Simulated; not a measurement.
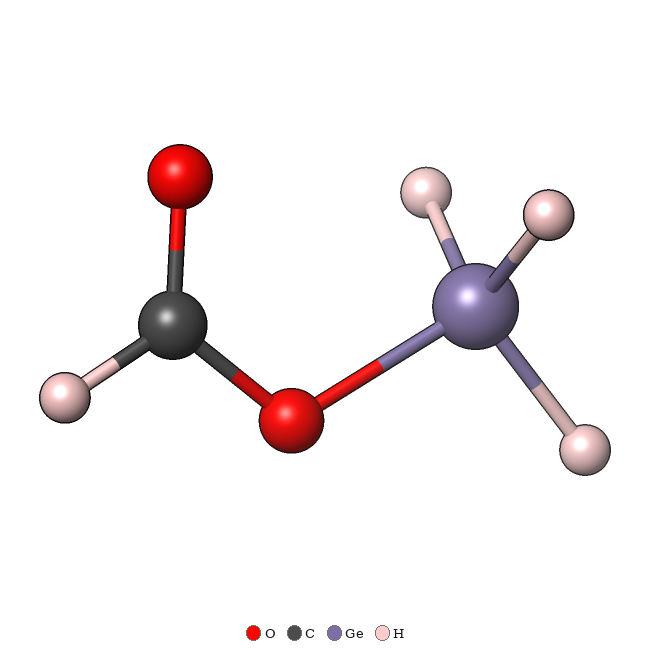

The structure as it stands in the input.

The calculation was set up as follows.

```yaml
crystal:
  periodic: [false, false, false]
  atoms:
    - {symbol: O, position_ang: [1.249839, -0.737777, 1.111613]}
    - {symbol: C, position_ang: [1.395931, 0.277783, 0.484065]}
    - {symbol: O, position_ang: [0.493245, 0.797832, -0.322841]}
    - {symbol: Ge, position_ang: [-1.061926, -0.179971, -0.420965]}
    - {symbol: H, position_ang: [2.310346, 0.889652, 0.516830]}
    - {symbol: H, position_ang: [-1.700905, -0.218480, 0.966856]}
    - {symbol: H, position_ang: [-0.732886, -1.562257, -0.983870]}
    - {symbol: H, position_ang: [-1.861544, 0.676117, -1.407488]}
basis:
  gaussian: {orbitals: "6-31G*"}
hamiltonian: {xc: {name: BLYP}}
md: {timestep: 1 fs, n_steps: 30, ensemble: nve, temperature: 500, initial_velocities: maxwell_boltzmann, seed: 703}
```

It was started with:

```sh
dft run in.yaml --threads 2 --pin off --events-out ev --progress --plain --max-ram 4352MiB
```

Result (its end):

```
mean field -61707.09233185 eV, -2267.6938166259 hartree, gradient 2.5e-5 eV, S^2 0.000000; 1 other end points of the search recorded, 0 dependent functions left out
the calculation of the forces begins
reference -61707.09263431 eV, -2267.6938277412 hartree; 29, 29 occupied and 59, 59 virtual orbitals, 976 factors
md step    30: t =    30.00 fs  T =   117.1 K  F+E_penalty+E_count = -61707.09233185 eV  E_kin = 0.090783 eV  conserved = -61707.00154856 eV  (30 SCF iters)
Total energy: -61707.09263431 eV, -2267.6938277412 hartree
Atom 0 at     1.281694    -0.749423     1.093347 Å, force    -0.379816    -0.726882     0.595629 eV/Å
Atom 1 at     1.437023     0.314837     0.508045 Å, force     2.425466    -0.958331     1.207590 eV/Å
Atom 2 at     0.567271     0.841456    -0.300704 Å, force    -1.253614     1.128279    -1.163053 eV/Å
Atom 3 at    -1.092505    -0.190029    -0.430320 Å, force     1.512230    -0.248788     0.334602 eV/Å
Atom 4 at     2.489523     0.794457     0.673650 Å, force    -1.622986     0.295709    -0.785932 eV/Å
Atom 5 at    -1.825008    -0.173798     0.858285 Å, force    -0.523921     0.284547     1.211716 eV/Å
Atom 6 at    -0.765839    -1.660729    -0.668129 Å, force     0.119164    -0.238812    -0.532072 eV/Å
Atom 7 at    -1.850509     0.600778    -1.444612 Å, force    -0.276524     0.464278    -0.868481 eV/Å
Dipole moment:    -0.330412     0.126550    -0.264274 e Å
```

Self-consistency was reached.

Run time: the run behind this (8 atoms in its input) took 26 s on 2 threads of Intel Xeon 6975P-C. The host was shared, and the program was a development build.
